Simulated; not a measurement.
# PdPt3Se8: one candidate of a structure search, part 3 of 4

The task: take a trial cell of PdPt3Se8 to zero force and stress, then test the end with a random kick.

DFT PBE, scalar-relativistic, plane waves, PAW. Earlier steps stand in the parts before.

### 6 Kick test: the unmoved cell on a coarse mesh

Contents of input.yaml:

```yaml
crystal:
  lattice:
    - [5.7511567, 0.0, 0.0]
    - [0.0031189, 5.913774, 0.0]
    - [0.0373824, 0.0589118, 9.3332867]
  atoms:
    - { symbol: Pd, position: [0.5, 0.5, 0.0] }
    - { symbol: Pt, position: [0.0, 0.0, 0.0] }
    - { symbol: Pt, position: [0.5, 1.0, 0.5] }
    - { symbol: Pt, position: [1.0, 0.5, 0.5] }
    - { symbol: Se, position: [0.886498, 0.121011, 0.580041] }
    - { symbol: Se, position: [0.612635, 0.879217, 0.079516] }
    - { symbol: Se, position: [0.387462, 0.378936, 0.419995] }
    - { symbol: Se, position: [0.110802, 0.622313, 0.919796] }
    - { symbol: Se, position: [0.113502, 0.878989, 0.419959] }
    - { symbol: Se, position: [0.387365, 0.120783, 0.920484] }
    - { symbol: Se, position: [0.612538, 0.621064, 0.580005] }
    - { symbol: Se, position: [0.889198, 0.377687, 0.080204] }
basis:
  ecutwfc: 420
kpoints:
  mp_grid: { grid: [2, 2, 2] }
hamiltonian:
  xc: pbe
scf:
  occupations: { method: gaussian, width: 0.1 }
  lower_state_search: "off"
output:
  forces: true
  stress: true
  eigenvalues: true
```

The run is started by

```
> dft run input.yaml --threads 4 --pin off --max-ram 8192MiB --backend cpu --events-out ev --progress --plain --runs-dir out
```

Log, cut to the lines that bear on the results:

```text
Warning: RAYON_NUM_THREADS=4 ignored (pool sized by the plan → 4); use --threads N
[...]
Pseudopotentials: kind: paw
Pseudopotential: Pd, paw, valence charge 18, recommended cutoff 420 eV (normal), Pd.paw
Pseudopotential: Pt, paw, valence charge 18, recommended cutoff 420 eV (normal), Pt.paw
Pseudopotential: Se, paw, valence charge 16, recommended cutoff 420 eV (normal), Se.paw
Functional definition: PBE
[...]
Crystal: 12 atoms, lattice volume = 317.435 Å³
[...]
  atom   5  Se     0.04711716     0.01963744     0.20869076
  atom   6  Se    -0.06207702    -0.08078911     0.23401272
  atom   7  Se     0.05038406    -0.01843209    -0.20344910
  atom   8  Se     0.04193520     0.01958893    -0.23077940
[...]
--- Stress (GPa, compression-positive) ---
       -0.449324       0.036365      -0.084870
        0.036365      -0.079239      -0.039312
       -0.084870      -0.039312       0.821685
  P = ⅓ Tr σ = 0.0977 GPa (0.977 kbar)
--- Band table (eV; the first three rows and the last of 8) ---
[...]
```

Run time: 2.2 s. Hardware: 4 threads of Intel Xeon 6975P-C (Granite Rapids), shared host; peak memory 1.1 GiB.

The cell holds 12 atoms.

### 7 Random kick, then relaxation

Atoms are moved at random (σ = 0.15 Å a coordinate) and the cell is strained at random (σ = 1.5 % a component).

Contents of input.yaml:

```yaml
crystal:
  lattice:
    - [5.7362207424, -0.0979958856, 0.0094165149]
    - [-0.0976559761, 5.7951581161, 0.0119774314]
    - [0.051563126, 0.0759887953, 9.3829345887]
  atoms:
    - { symbol: Pd, position: [0.5386215045, 0.4914482424, -0.0086986589] }
    - { symbol: Pt, position: [-0.0127147346, 0.0342870187, 0.0174843804] }
    - { symbol: Pt, position: [0.5311496009, 1.0090309111, 0.5070087175] }
    - { symbol: Pt, position: [1.0268482475, 0.5067820979, 0.4991513265] }
    - { symbol: Se, position: [0.8698168192, 0.1001628749, 0.5673593469] }
    - { symbol: Se, position: [0.5722922188, 0.8560824473, 0.1030715217] }
    - { symbol: Se, position: [0.3826363741, 0.3613874975, 0.4144136328] }
    - { symbol: Se, position: [0.1267897651, 0.6134850459, 0.8956340785] }
    - { symbol: Se, position: [0.1639385513, 0.8791089096, 0.4360795611] }
    - { symbol: Se, position: [0.3383700057, 0.1395093057, 0.907543493] }
    - { symbol: Se, position: [0.600946571, 0.6346668399, 0.5758725922] }
    - { symbol: Se, position: [0.8613050766, 0.3740488092, 0.0850800082] }
basis:
  ecutwfc: 420
kpoints:
  mp_grid: { grid: [2, 2, 2] }
hamiltonian:
  xc: pbe
scf:
  occupations: { method: gaussian, width: 0.1 }
  lower_state_search: "off"
output:
  forces: true
  stress: true
  eigenvalues: true
relax:
  adjacent_minimum: "off"
  f_tol: 0.025
  max_steps: 60
  cell: { stress_tol: 0.25 }
```

The run is started by

```
> dft run input.yaml --threads 4 --pin off --max-ram 8192MiB --backend cpu --events-out ev --progress --plain --runs-dir out
```

Log:

```text
Warning: RAYON_NUM_THREADS=4 ignored (pool sized by the plan → 4); use --threads N
[... 10 set-up lines as earlier in the session ...]
Crystal: 12 atoms, lattice volume = 311.812 Å³
Basis set: ecut = 420 eV, 6113 PW (Γ), exchange–correlation on 80×80×128 points (8 copies of the dense FFT grid, shifted against one another)
Bands: 120, of which v1, the nominal top of the filled ones, is band 100 counted from 1 (99 counted from 0)
Symmetry: 1 space group operations
Space group: P1 (ITA 1), of the structure as read, at distance tolerance 6.8e-5 Å
k-points: 8
[... 10 set-up lines as earlier in the session ...]
SCF iter   1: F=—  HF=-88293.815115 eV  |F-HF|=—  |Δ(HF+E_count)|=         —  Δρ=5.60e-3  dr2=9.44e-2  ethr=1.77e-3  ⟨swp⟩=5.4  Hψ=3361  notcnv=0  defer=22
preconditioner: auto → Resta (q_TF=auto, 2.534 Å⁻¹)  ε∞=5.4  [insulator: Δε(μ)=0.532 eV  Ē_g=9.406 eV  σ=0.100 eV  W_gap=1.00  n_scr=88 (ndim 8)  ℏωp=19.7 eV  f_vac=0.190  D(μ)=0.00/eV (n_scr^D=0)  ε∞_Penn≈5.4]
SCF iter   2: F=—  HF=-88293.801728 eV  |F-HF|=—  |Δ(HF+E_count)|=   1.34e-2  Δρ=2.96e-3  dr2=2.53e-2  ethr=4.72e-5  ⟨swp⟩=2.0  Hψ=1132  notcnv=0  defer=25
SCF iter   3: F=—  HF=-88293.798438 eV  |F-HF|=—  |Δ(HF+E_count)|=   3.29e-3  Δρ=1.33e-3  dr2=1.17e-2  ethr=1.26e-5  ⟨swp⟩=2.0  Hψ=1294  notcnv=0  defer=25
SCF iter   4: F=—  HF=-88293.797041 eV  |F-HF|=—  |Δ(HF+E_count)|=   1.40e-3  Δρ=4.58e-4  dr2=9.79e-4  ethr=5.85e-6  ⟨swp⟩=2.0  Hψ=1142  notcnv=0  defer=25
SCF iter   5: F=—  HF=-88293.797134 eV  |F-HF|=—  |Δ(HF+E_count)|=   9.26e-5  Δρ=3.10e-4  dr2=4.67e-4  ethr=4.90e-7  ⟨swp⟩=2.0  Hψ=1565  notcnv=0  defer=25
SCF iter   6: F=—  HF=-88293.797149 eV  |F-HF|=—  |Δ(HF+E_count)|=   1.53e-5  Δρ=9.33e-5  dr2=4.56e-5  ethr=2.34e-7  ⟨swp⟩=2.0  Hψ=1554  notcnv=0  defer=25
SCF iter   7: F=—  HF=-88293.797172 eV  |F-HF|=—  |Δ(HF+E_count)|=   2.28e-5  Δρ=4.00e-5  dr2=7.75e-6  ethr=2.28e-8  ⟨swp⟩=2.0  Hψ=1510  notcnv=0  defer=25
SCF iter   8: F=—  HF=-88293.797180 eV  |F-HF|=—  |Δ(HF+E_count)|=   7.33e-6  Δρ=1.66e-5  dr2=1.48e-6  ethr=3.88e-9  ⟨swp⟩=2.0  Hψ=1254  notcnv=0  defer=25
SCF iter   9: F=—  HF=-88293.797181 eV  |F-HF|=—  |Δ(HF+E_count)|=   1.00e-6  Δρ=8.92e-6  dr2=4.80e-7  ethr=7.38e-10  ⟨swp⟩=2.0  Hψ=1254  notcnv=0  defer=25
SCF iter  10: F=-88293.797181 eV  HF=-88293.797181 eV  |F-HF|=4.50e-8  |Δ(HF+E_count)|=   2.32e-7  Δρ=3.90e-6  dr2=8.83e-8  ethr=5.00e-11  ⟨swp⟩=8.0  Hψ=4481  notcnv=0
SCF 1 converged in 10 iterations: F = -88293.797181 eV  dr2 = 8.83e-8
relax step   1: F+E_penalty+E_count = -88293.79718081 eV  Δ(F+E_penalty+E_count) = +0.000e0 eV  max|allowed force component| = 7.868e0 eV/Å  Δτ_max = 0.0000 Å  P = +6.803 GPa  Ω = 311.812 Å³  (10 SCF iters, dr2 threshold 1.00e-7 eV, accepted)
[... from here on, the SCF cycles and remarks between the steps are left out ...]
relax step   2: F+E_penalty+E_count = -88296.90106356 eV  Δ(F+E_penalty+E_count) = -3.104e0 eV  max|allowed force component| = 2.039e0 eV/Å  Δτ_max = 0.1949 Å  P = +0.370 GPa  Ω = 317.073 Å³  energy of the carried Pulay correction = -9.697e-4 eV  (9 SCF iters, dr2 threshold 1.20e-6 eV, accepted)
relax step   3: F+E_penalty+E_count = -88297.80145888 eV  Δ(F+E_penalty+E_count) = -9.004e-1 eV  max|allowed force component| = 7.876e-1 eV/Å  Δτ_max = 0.1949 Å  P = +0.947 GPa  Ω = 314.058 Å³  energy of the carried Pulay correction = -4.160e-4 eV  (9 SCF iters, dr2 threshold 1.20e-6 eV, accepted)
relax step   4: F+E_penalty+E_count = -88297.98417719 eV  Δ(F+E_penalty+E_count) = -1.827e-1 eV  max|allowed force component| = 2.162e-1 eV/Å  Δτ_max = 0.2000 Å  P = +0.118 GPa  Ω = 319.865 Å³  energy of the carried Pulay correction = -1.478e-3 eV  (9 SCF iters, dr2 threshold 1.20e-6 eV, accepted)
relax step   5: F+E_penalty+E_count = -88298.02569181 eV  Δ(F+E_penalty+E_count) = -4.151e-2 eV  max|allowed force component| = 1.091e-1 eV/Å  Δτ_max = 0.1450 Å  P = -0.058 GPa  Ω = 322.118 Å³  energy of the carried Pulay correction = -1.885e-3 eV  (8 SCF iters, dr2 threshold 1.20e-6 eV, accepted)
relax step   6: F+E_penalty+E_count = -88298.03601428 eV  Δ(F+E_penalty+E_count) = -1.032e-2 eV  max|allowed force component| = 1.080e-1 eV/Å  Δτ_max = 0.0265 Å  P = -0.015 GPa  Ω = 321.953 Å³  energy of the carried Pulay correction = -1.855e-3 eV  (7 SCF iters, dr2 threshold 7.45e-7 eV, accepted)
relax step   7: F+E_penalty+E_count = -88298.04236070 eV  Δ(F+E_penalty+E_count) = -6.346e-3 eV  max|allowed force component| = 7.931e-3 eV/Å  Δτ_max = 0.0236 Å  P = -0.017 GPa  Ω = 326.338 Å³  energy of the carried Pulay correction = -2.639e-3 eV  (7 SCF iters, dr2 threshold 7.29e-7 eV, accepted)
relax step   8: F+E_penalty+E_count = -88298.04288008 eV  Δ(F+E_penalty+E_count) = -5.194e-4 eV  max|allowed force component| = 9.946e-3 eV/Å  Δτ_max = 0.0190 Å  P = +0.025 GPa  Ω = 328.784 Å³  energy of the carried Pulay correction = -3.071e-3 eV  (10 SCF iters, accepted)
relax step   9: F+E_penalty+E_count = -88298.04600469 eV  Δ(F+E_penalty+E_count) = -3.125e-3 eV  max|allowed force component| = 9.948e-3 eV/Å  Δτ_max = 0.0000 Å  P = +0.036 GPa  Ω = 328.784 Å³  stress off target by 6.71e-2 GPa  SCF on the basis re-selected at this cell (its energy is not comparable with the rows above)  (8 SCF iters)
basis re-selected at this cell: Δ(F+E_penalty+E_count) = -3.125e-3 eV, ΔP = +0.010 GPa vs the last step (what re-selecting the basis moved, of the pressure what is left beyond the Pulay correction that the steps carried, after the strain that the cell walked since its last selection, with what the two solves' SCF thresholds leave and, on support functions, any second-order correction that the steps lacked; it is no measure of the basis error at this ecutwfc). The dense FFT grid was sized anew with the basis: this SCF ran on 40×40×72 points, the steps before it on 40×40×64, so part of this shift can come from that change (see relax.cell in the input reference). This SCF's stress stands 6.71e-2 GPa from its target on what of the cell is left free (relax.cell.stress_tol is 2.50e-1 GPa) and its largest allowed force component is 9.95e-3 eV/Å (relax.f_tol is 2.50e-2 eV/Å): within both
SCF converged after 8 iterations
Free energy (F): -88298.046005 eV
Harris-Foulkes:  -88298.046005 eV  (|F-HF|=1.64e-9)
Internal energy: -88298.046005 eV  (E = F + TS)
E sigma→0 (E₀):  -88298.046005 eV
Fermi energy:    8.172421 eV
--- Per-component energies (eV) ---
  E_band       = -4712.044279
  E_kinetic    = 3369.191146
  E_local      = -34816.681754  (includes V_loc(G=0)·N_el)
  E_nonlocal   = -3937.121650
  E_hartree    = 16016.283067
  E_xc         = -1782.789196
  E_vxc        = -1898.632901  (∫ρ·V_xc dr)
  E_paw        = -47412.279874  (= ΣΔE_a)
  E_vpaw       = 538.636227  (= ΣTr[D̂ρ^β])
  E_aug_tail   = -0.003875  (compensation charges beyond the density's cutoff)
  E_ewald      = -19734.643868
  E_smearing   = -0.000000  (= −TS)
  E_closure    = 0.000000  (closes the sum)
  Σ components = -88298.046005   (vs F -88298.046005, Δ=0.00e0)
--- Forces (eV/Å), atoms counted from 1 ---
  atom   1  Pd    -0.00568846     0.00143122     0.00054676
  atom   2  Pt     0.00315664    -0.00651747    -0.00032675
  atom   3  Pt     0.00015781     0.00058430    -0.00009829
  atom   4  Pt    -0.00047049    -0.00066426    -0.00014907
  atom   5  Se    -0.00391348    -0.00427358     0.00336132
  atom   6  Se     0.00879183    -0.00444786     0.00603640
  atom   7  Se    -0.00721798    -0.00112925    -0.00515358
  atom   8  Se     0.00994839     0.00115177    -0.00616586
  atom   9  Se     0.00239235     0.00164446    -0.00408295
  atom  10  Se    -0.00377055     0.00878577    -0.00543189
  atom  11  Se     0.00618499     0.00104623     0.00507606
  atom  12  Se    -0.00957137     0.00238873     0.00638813
  max |Σ_I F_I| component: 3.22e-7 eV/Å
--- Stress (GPa, compression-positive) ---
        0.040425       0.002496      -0.013266
        0.002496       0.005886      -0.000084
       -0.013265      -0.000084       0.060416
  P = ⅓ Tr σ = 0.0356 GPa (0.356 kbar)
--- Band table (eV; the first three rows and the last of 8) ---
  k-point 0: bands = ["-89.9871", "-89.9842", "-89.9598", "-76.3552", "-44.5276", "-44.5256", "-44.4975", "-44.4642", "-44.4608", "-44.4352", "-43.7241", "-43.7211", "-43.6984", "-42.3569", "-42.3111", "-41.6274", "-40.5630", "-40.5516", "-40.5169", "-40.5063", "-40.5054", "-40.4997", "-40.4947", "-40.4884", "-40.4586", "-40.4523", "-40.4445", "-40.4410", "-40.4393", "-40.4280", "-40.4071", "-40.3994", "-40.3948", "-40.3896", "-40.3829", "-40.3760", "-40.3519", "-40.3444", "-40.3391", "-40.3382", "-40.3352", "-40.3337", "-40.3335", "-40.3302", "-40.3280", "-40.3229", "-40.3208", "-40.3190", "-40.2337", "-40.2277", "-40.2252", "-40.2219", "-40.2195", "-40.2132", "-40.2109", "-40.2071", "-7.3825", "-7.1907", "-6.3958", "-6.2632", "-4.4035", "-4.2101", "-4.0347", "-3.8764", "1.4892", "1.7792", "2.4465", "2.5186", "2.7436", "2.8463", "2.8849", "3.1357", "3.4081", "3.5558", "3.6171", "3.7076", "4.2154", "4.3339", "4.4695", "4.7317", "5.0660", "5.1645", "5.2181", "5.2565", "5.3503", "5.4134", "5.4243", "5.5512", "5.6892", "5.7584", "5.8065", "5.8373", "6.3218", "6.4692", "6.5466", "6.6581", "6.8866", "7.0127", "7.0945", "7.3790", "9.1318", "9.3629", "9.3705", "9.6021", "9.6598", "9.9813", "10.5407", "10.9539", "11.7518", "11.9665", "12.3155", "12.4979", "12.7159", "12.8963", "13.0916", "14.4130", "14.8097", "15.5432", "15.7501", "15.8113"]
[... 3 lines left out ...]
--- Relaxed structure (8 steps of the walk, 8 accepted, 1 SCFs on fresh bases) ---
  F+E_penalty+E_count = -88298.04600469 eV   max|allowed force component| = 9.948e-3 eV/Å   (the final SCF, on the basis selected at the relaxed cell)
  cell:  # Å, volume = 328.7836 Å³
    - [5.56877693510264, -0.0001542735634385092, 0.033178421427514496]
    - [0.005203268880832588, 5.86147936586655, 0.024719102227076538]
    - [0.08945796593636046, 0.09761481609289085, 10.073577464704107]
  atoms:
    - { symbol: Pd, position: [0.4895366363244932, 0.5053262276359456, -0.0006510495464172117] }
    - { symbol: Pt, position: [-0.010738901351618046, 0.005544603190824258, -0.0004869473914134694] }
    - { symbol: Pt, position: [0.510629152424159, 0.9945642118081375, 0.5005945105362137] }
    - { symbol: Pt, position: [1.0106436566256873, 0.49466554008315966, 0.5005254952552698] }
    - { symbol: Se, position: [0.9064442812921575, 0.11141826762769633, 0.5823562701452588] }
    - { symbol: Se, position: [0.5892823944422615, 0.886162480989671, 0.0811155504023204] }
    - { symbol: Se, position: [0.41074490642006894, 0.37769665747741654, 0.4188308664147824] }
    - { symbol: Se, position: [0.09170005234900921, 0.6259389661835901, 0.9173606064692789] }
    - { symbol: Se, position: [0.1148640180701034, 0.8778813432125089, 0.41863367345749675] }
    - { symbol: Se, position: [0.38928207665921644, 0.12442647297799853, 0.9177461788940303] }
    - { symbol: Se, position: [0.6104990994360717, 0.611427384916947, 0.5822922579921563] }
    - { symbol: Se, position: [0.8871126274083913, 0.3849478439961056, 0.0816825872710238] }
```

Wall time 24 s (4 threads of Intel Xeon 6975P-C (Granite Rapids), shared host); peak memory 1.2 GiB.

Step by step:

| step | energy from step 1 (eV/cell) | largest force component (eV/Å) | pressure (GPa) | volume (Å³) |
| --- | --- | --- | --- | --- |
| 1 | 0.0000 | 7.8685 | 6.80 | 311.81 |
| 2 | -3.1039 | 2.0394 | 0.37 | 317.07 |
| 3 | -4.0043 | 0.7876 | 0.95 | 314.06 |
| 4 | -4.1870 | 0.2162 | 0.12 | 319.87 |
| 5 | -4.2285 | 0.1091 | -0.06 | 322.12 |
| 6 | -4.2388 | 0.1080 | -0.02 | 321.95 |
| 7 | -4.2452 | 0.0079 | -0.02 | 326.34 |
| 8 | -4.2457 | 0.0099 | 0.03 | 328.78 |
| 9 | -4.2488 | 0.0099 | 0.04 | 328.78 |

Step 1 is the start. Step 9 repeats the geometry before it on a plane-wave basis chosen anew for that cell, so its energy need not be comparable with the rows above.

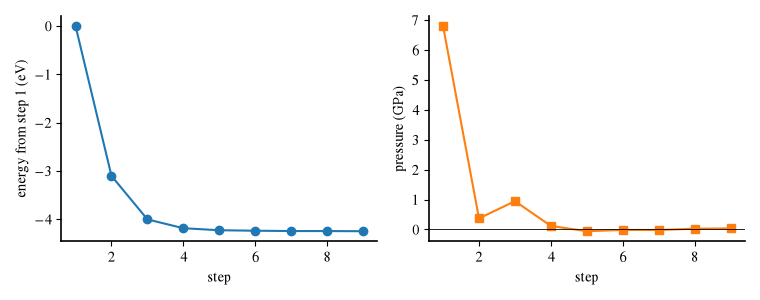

Energy and pressure along the relaxation.

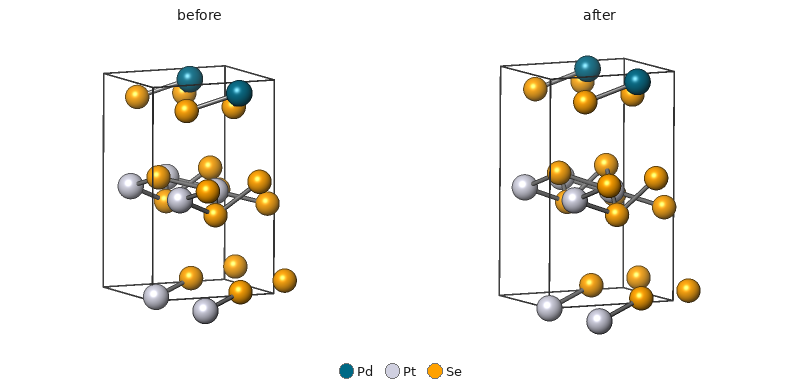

Before and after, at one scale.

|  | before | after | change |
| --- | --- | --- | --- |
| a (Å) | 5.737 | 5.569 | -2.9 % |
| b (Å) | 5.796 | 5.862 | +1.1 % |
| c (Å) | 9.383 | 10.074 | +7.4 % |
| α (°) | 89.42 | 89.20 | -0.2 % |
| β (°) | 89.60 | 89.15 | -0.5 % |
| γ (°) | 91.94 | 89.95 | -2.2 % |
| volume (Å³/atom) | 25.98 | 27.40 | +5.4 % |
| shortest distance (Å) | 2.080 | 2.426 | +16.7 % |
| space group (0.01 Å) | P1 | P1 | same |

Against the unmoved cell on the same mesh the energy changed by -8.6 meV/atom and the volume by +3.6 %. At a tolerance of 0.1 Å, which suits this loose relaxation, its space group is P1. The end is relaxed again on a finer mesh, to see whether the gain is real.

### 8 The kicked end on a coarse mesh

The end of the kicked run is made exact in the group found at a tolerance of 0.05 Å and reduced to its primitive cell.

Contents of input.yaml:

```yaml
crystal:
  lattice:
    - [5.5688757738, 0.0, 0.0]
    - [0.0051880693, 5.861531502, 0.0]
    - [0.1494703474, 0.1400430984, 10.072365207]
  atoms:
    - { symbol: Pd, position: [0.4895366363, 0.5053262276, 0.9993489505] }
    - { symbol: Pt, position: [0.9892610986, 0.0055446032, 0.9995130526] }
    - { symbol: Pt, position: [0.5106291524, 0.9945642118, 0.5005945105] }
    - { symbol: Pt, position: [0.0106436566, 0.4946655401, 0.5005254953] }
    - { symbol: Se, position: [0.9064442813, 0.1114182676, 0.5823562701] }
    - { symbol: Se, position: [0.5892823944, 0.886162481, 0.0811155504] }
    - { symbol: Se, position: [0.4107449064, 0.3776966575, 0.4188308664] }
    - { symbol: Se, position: [0.0917000523, 0.6259389662, 0.9173606065] }
    - { symbol: Se, position: [0.1148640181, 0.8778813432, 0.4186336735] }
    - { symbol: Se, position: [0.3892820767, 0.124426473, 0.9177461789] }
    - { symbol: Se, position: [0.6104990994, 0.6114273849, 0.582292258] }
    - { symbol: Se, position: [0.8871126274, 0.384947844, 0.0816825873] }
basis:
  ecutwfc: 420
kpoints:
  mp_grid: { grid: [4, 4, 2] }
hamiltonian:
  xc: pbe
scf:
  occupations: { method: gaussian, width: 0.1 }
  lower_state_search: "off"
output:
  forces: true
  stress: true
  eigenvalues: true
```

The run is started by

```
> dft run input.yaml --threads 4 --pin off --max-ram 8192MiB --backend cpu --events-out ev --progress --plain --runs-dir out
```

Log, cut to the lines that bear on the results:

```text
[...]
SCF converged after 9 iterations
Free energy (F): -88297.949232 eV
[...]
E sigma→0 (E₀):  -88297.949232 eV
Fermi energy:    8.185586 eV
[...]
--- Forces (eV/Å), atoms counted from 1 ---
  atom   1  Pd    -0.00515386     0.00060498     0.00039170
  atom   2  Pt     0.00419155    -0.00646433    -0.00056810
  atom   3  Pt    -0.00101459    -0.00011468    -0.00054522
  atom   4  Pt    -0.00120249    -0.00043997    -0.00042875
  atom   5  Se    -0.16385678     0.05156473    -0.18555503
  atom   6  Se     0.18083022     0.00096628    -0.19242494
  atom   7  Se    -0.16788455    -0.05444622     0.17923551
  atom   8  Se     0.07252695     0.05568987     0.19643672
[...]
--- Stress (GPa, compression-positive) ---
        1.080139      -0.044450       0.077347
       -0.044450       0.184928       0.043713
        0.077347       0.043714      -0.674839
  P = ⅓ Tr σ = 0.1967 GPa (1.967 kbar)
--- Band table (eV; the first three rows and the last of 20) ---
[...]
```

Wall time 8.3 s (4 threads of Intel Xeon 6975P-C (Granite Rapids), shared host); peak memory 1.4 GiB.

From the probe: pressure 0.2 GPa, largest force 0.26 eV/Å, gap on this mesh 1.33 eV. The coarse relaxation is skipped.

[end of part 3 of 4]
